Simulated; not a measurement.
# How the atoms of KYSe₂ vibrate

KYSe₂ in the tetragonal space group P4̄m2. Drawn are two of the zone-centre modes. The arrows give direction and relative size of each atom's displacement. Modes computed with LDA by linear response (a plane-wave cutoff of 420 eV and 6 × 6 × 4 k-points), at the computed lattice constants.

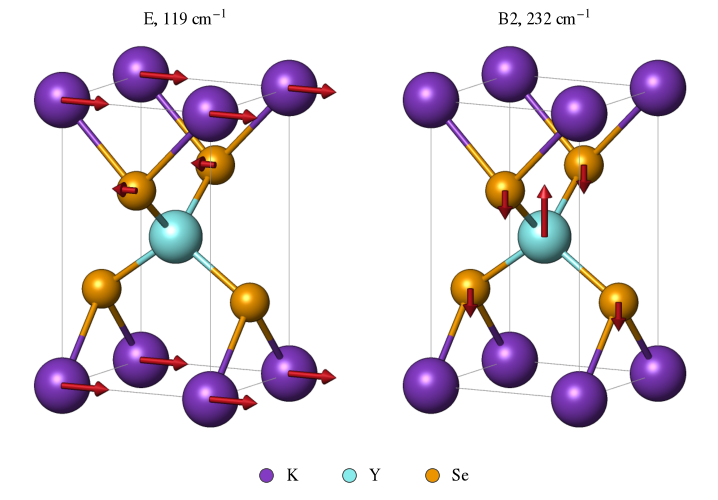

- The E mode at 119 cm⁻¹ is twofold, so the motion can also point elsewhere; in it the Y atom stays at rest and the K atom and the Se atoms move.
- The B2 mode at 232 cm⁻¹: Y has 65 % of the kinetic energy.
- The electric field that a polar vibration sets up near the zone centre splits off a longitudinal mode at a higher frequency, which isn't drawn here.

This is a hypothetical crystal: its structure was drawn up for calculations, not measured.

Measured cost: 5.9 min on 2 threads of Arm Neoverse N1, shared host (DFPT phonons, LDA, KYSe2, 4 atoms, k-mesh 6×6×4, cutoff 420 eV).
